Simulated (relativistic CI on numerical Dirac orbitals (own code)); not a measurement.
**Cr²⁺: relativistic CI calculation**

System: Cr²⁺.
Method: Dirac-Coulomb-Breit CI, KLI orbitals optimised for each configuration, model QED (radiative potential, 1s self-energy scaled to tabulated hydrogen-like ionisation energies), valence Slater integrals scaled by 0.8, multiplet model of photoemission in the sudden approximation (relativistic CI on numerical Dirac orbitals, in-house).

### Input file
```
atom Cr  Z=24  charge=2  electrons=22
nucleus A=52  rms_radius_fm=3.6452
hamiltonian dirac-coulomb  breit=on  qed=on  c_scale=1
orbitals kli  potential=per-configuration
slater_scale 0.8
correlation none
mixing on
configurations
  [Ar] 3d4
  [Ar] 3d3
end
photoemission 3d valence T=80 lorentz=0.3 gauss=0.5
crystal_field free
```

The program writes its results to a structured record and prints no log; tables and figures of this report are taken from that record.

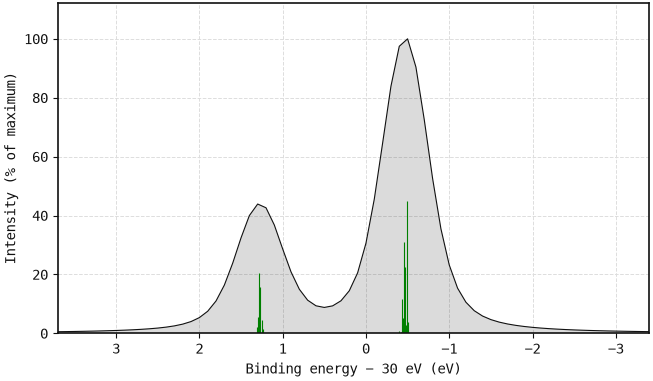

Figure 1. 3d valence photoemission of Cr III (Cr²⁺), [Ar] 3d⁴, in no crystal field (free ion). Sticks are the strongest transitions, on a scale of their own. Multiplet model: relativistic Dirac–Coulomb–Breit theory, one configuration a step, Slater integrals scaled by 0.8, 80 K, Voigt broadening (Lorentzian 0.3 eV, Gaussian 0.5 eV full widths), computed with a radial Dirac CI code. The main maxima lie at 29.5 eV (100) and 31.3 eV (44), heights in % of the largest; the centroid is at 30.1 eV. The ground state has S = 2.00.

### Key numbers

- outcome: converged
- hardware: 1 CPU thread, shared host

### Notes

Caveats: free-ion energies without screening by ligands, so binding energies differ from solids by tens of eV.
